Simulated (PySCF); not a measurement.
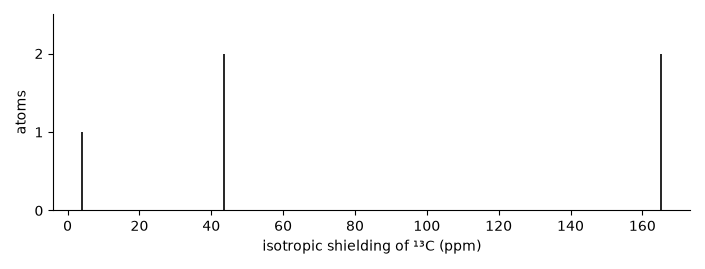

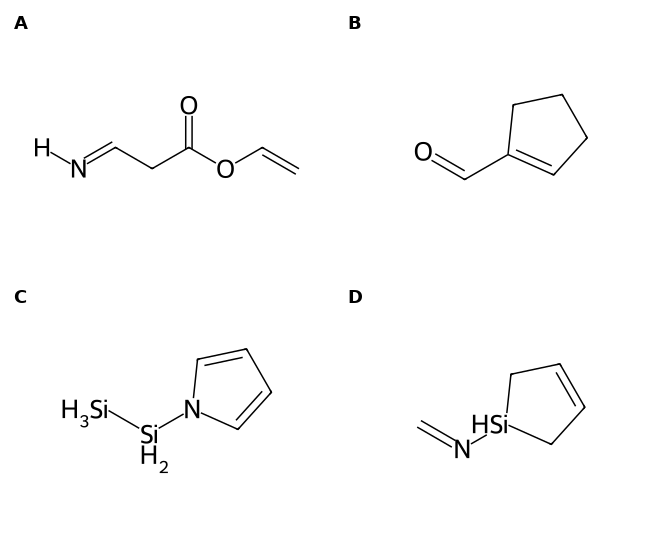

The sticks are computed shieldings of one of the molecules, for one fixed geometry (PBE0-D3(BJ)/def2-SVP) without averaging over rotations. Low shielding means a high chemical shift. Method: GIAO PBE0/pcSseg-1 NMR shielding, non-relativistic, IEF-PCM dichloromethane (PySCF 2.14.0).

**Which molecule gives this pattern?**

D, `C=N[SiH]1CC=CC1`. Its 5 C atoms give lines at 4.0, 43.4 (2 atoms), 165.3 (2 atoms) ppm.

Run times: 4 timed runs behind this (PBE0/pcSseg-1 NMR shielding) needed 11 to 28 s of wall time each, on one thread of various AMD EPYC and Intel Xeon processors. Shared hosts.
